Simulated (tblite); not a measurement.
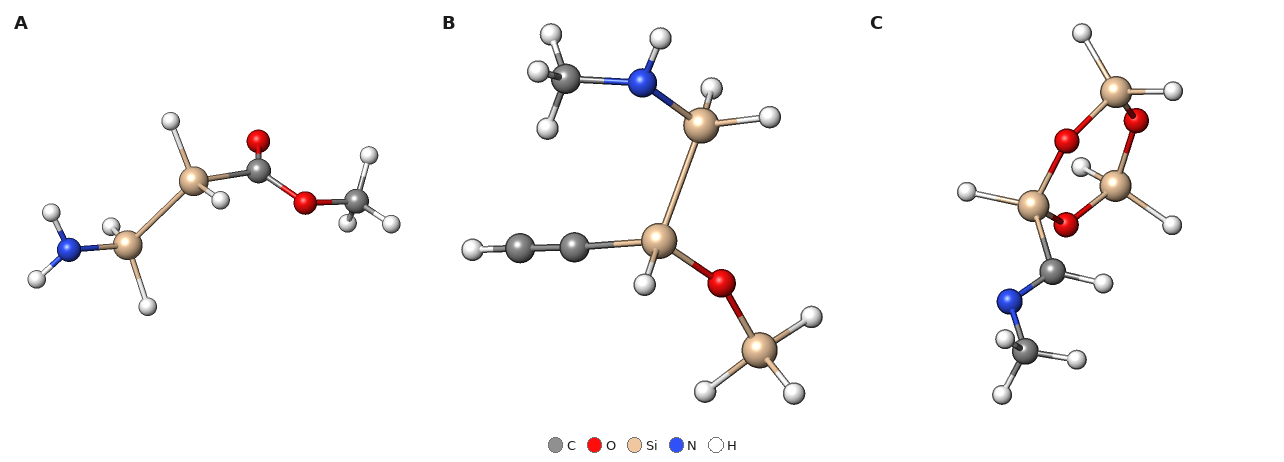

Source: calculation with tblite.

> Which panel belongs to which SMILES?
(1) C#C[Si@@H](O[SiH3])[SiH2]NC
(2) C/N=C/[SiH]1O[SiH2]O[SiH2]O1
(3) COC(=O)[SiH2][SiH2]N

A is (3), B is (1), C is (2).

Cost: 3 timed runs behind this (inputs of 16 to 19 atoms) took 0.9 to 1.6 s of wall time each, on one thread of Arm Neoverse N1. The hosts were shared with other jobs.
